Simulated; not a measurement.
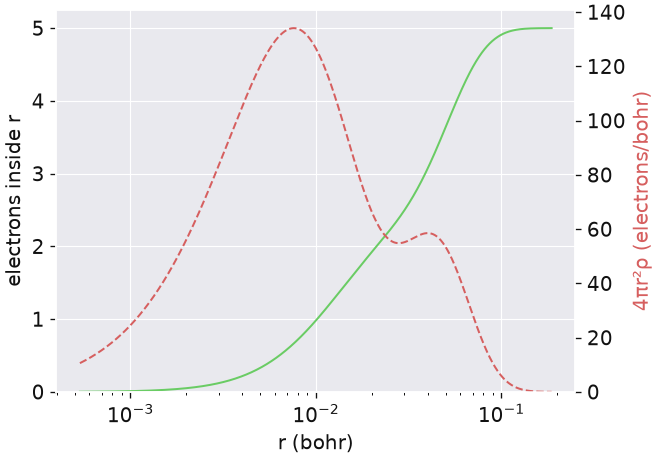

The Pu⁸⁹⁺ ion in the configuration [He] 2s2 2p1 (2p1/2: 1). The calculation used the in-house radial solver at this level: Dirac Kohn-Sham, exchange-only PBE, spin-unpolarised, spherical densities, finite nucleus.

```
Z 94
configuration [He] 2s2 2p1
relativity Dirac
functional pbe,
spin unpolarised
j_filling energy
nucleus finite rms 5.8948 fm
c 137.035999084
```

The plot shows the number of electrons inside radius r (solid) and the radial density 4πr²ρ (dashed).

What does the plot show?

Answer. The count levels off at 5 electrons. Half of them lie within 0.0301 bohr, 90 % within 0.0714 bohr and 99 % within 0.109 bohr. The radial density has a minimum at 0.0280 bohr, where the count stands at 2.4; this parts the shells that the density resolves.

Cost: the run behind this took 0.05 s of wall time on one thread (processor not recorded).
